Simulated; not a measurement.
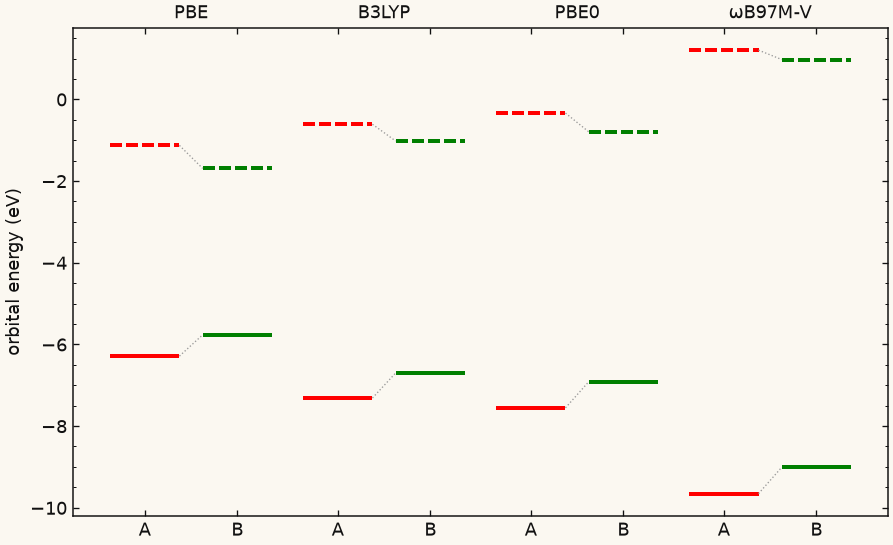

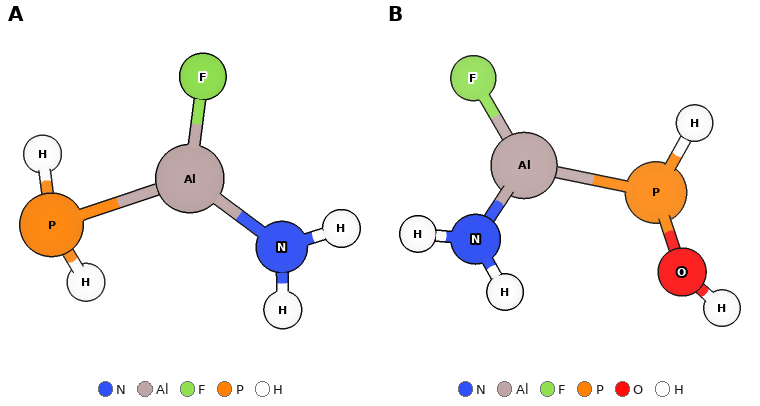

One change: A, AlPNH₄F (SMILES [NH2][Al]([F])[PH2]), becomes B, AlPNH₄OF (SMILES [NH2][Al]([F])[PH]O, trivalent P–OH tautomer). H on P is replaced by OH. HOMO (solid) and LUMO (dashed) computed in def2-TZVPP at PBE0-D4/def2-TZVP geometries, both minima by their frequencies, gas phase. Empty levels above zero depend strongly on the basis.

Q: What does the change do to HOMO and LUMO?

A: PBE: the HOMO rises by 0.52 eV, the LUMO falls by 0.56 eV, and the separation goes from 5.16 to 4.08 eV. B3LYP: the HOMO rises by 0.61 eV, the LUMO falls by 0.41 eV, and the separation goes from 6.70 to 5.68 eV. PBE0: the HOMO rises by 0.64 eV, the LUMO falls by 0.46 eV, and the separation goes from 7.22 to 6.12 eV. ωB97M-V: the HOMO rises by 0.64 eV, the LUMO falls by 0.23 eV, and the separation goes from 10.86 to 9.99 eV.

Q: Do the functionals agree on the effect?

A: They agree on the direction for both levels; the HOMO shift lies between 0.52 and 0.64 eV and the LUMO shift between −0.56 and −0.23 eV, while the separations themselves differ by up to 5.9 eV between functionals.

Caveats: one conformer of each flexible molecule.
